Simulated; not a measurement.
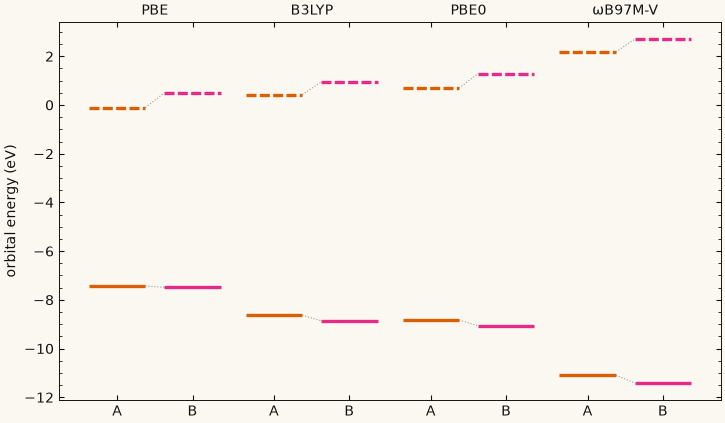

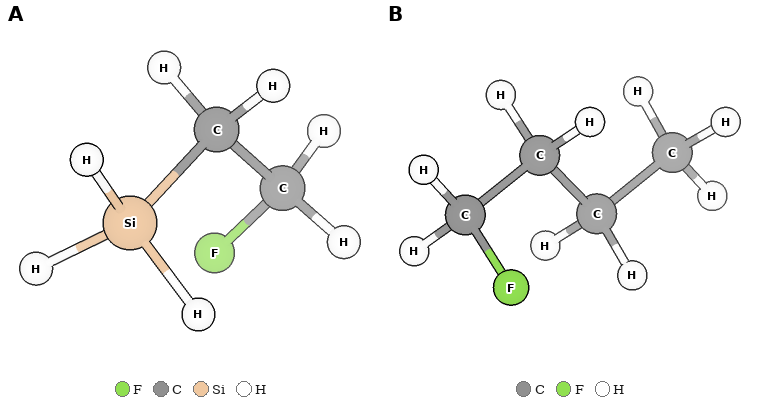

One change: A, C₂H₇FSi (SMILES FCC[SiH3]), becomes B, C₄H₉F (SMILES CCCCF). SiH₃ on C is replaced by C₂H₅. HOMO (solid) and LUMO (dashed) computed in def2-TZVPP at PBE0-D4/def2-TZVP geometries, both minima by their frequencies, gas phase. Empty levels above zero depend strongly on the basis.

### What does the change do to HOMO and LUMO?

PBE: the HOMO falls by 0.05 eV, the LUMO rises by 0.60 eV, and the separation goes from 7.33 to 7.98 eV. B3LYP: the HOMO falls by 0.22 eV, the LUMO rises by 0.51 eV, and the separation goes from 9.06 to 9.80 eV. PBE0: the HOMO falls by 0.23 eV, the LUMO rises by 0.59 eV, and the separation goes from 9.52 to 10.35 eV. ωB97M-V: the HOMO falls by 0.31 eV, the LUMO rises by 0.51 eV, and the separation goes from 13.28 to 14.11 eV.

### Do the functionals agree on the effect?

They agree on the direction for both levels; the HOMO shift lies between −0.31 and −0.05 eV and the LUMO shift between 0.51 and 0.60 eV, while the separations themselves differ by up to 6.1 eV between functionals.

Caveats: one conformer of each flexible molecule.
